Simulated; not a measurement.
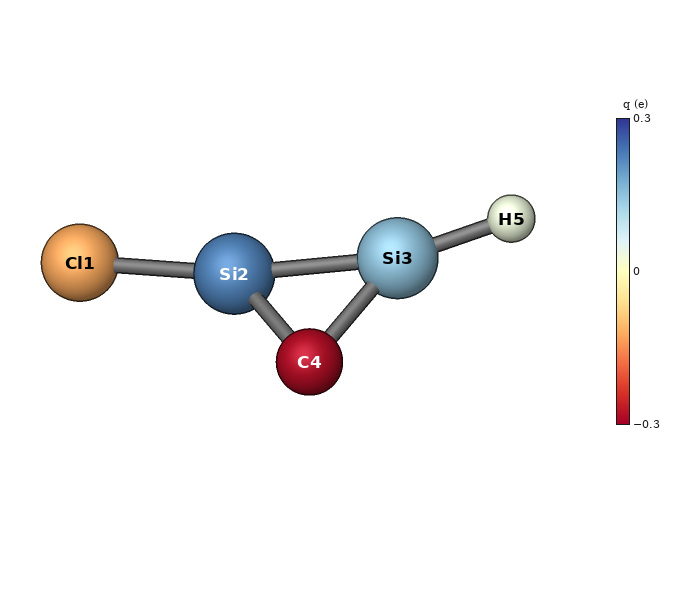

Atoms are coloured by their Mulliken charges. Computed geometry: PBE0-D4/def2-TZVP optimisation. No frequency run is at hand to confirm it as a minimum. Method: RKS PBE0-D4/def2-TZVP.

Give the Mulliken charges atom by atom.

```csv
atom,value (e)
Cl1,−0.12
Si2,0.22
Si3,0.15
C4,−0.28
H5,0.03
```

Mulliken values depend strongly on the basis set and can even reverse the polarity of a bond.

Run time: the PBE0-D4/def2-TZVP run behind this (5 atoms in its input) took 29 s (wall time) on 2 threads of Arm Neoverse V1. The host was shared, so the time is rough. The program was a development build.
